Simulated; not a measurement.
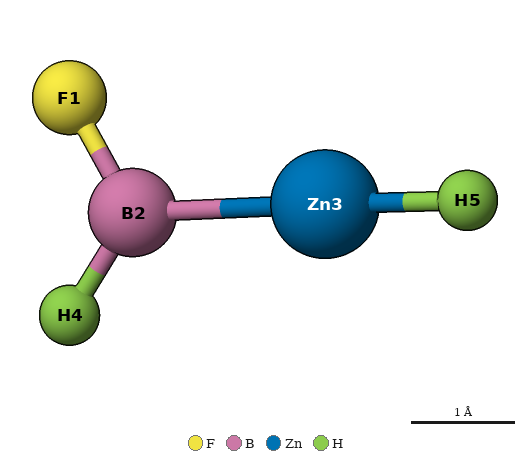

Numbered structure. The geometry was computed by an optimisation with PBE0-D4/def2-TZVP. No frequency run is at hand to confirm it as a minimum.

Which atoms are bonded, and how long are the bonds?

| bond | length (Å) |
| --- | --- |
| F1–B2 | 1.328 |
| B2–Zn3 | 2.106 |
| B2–H4 | 1.209 |
| Zn3–H5 | 1.558 |

The PBE0-D4/def2-TZVP run behind this (5 atoms in its input) took 11 s of wall time on 2 threads of Intel Xeon Platinum 8488C. The host was shared, and the program was a development build.
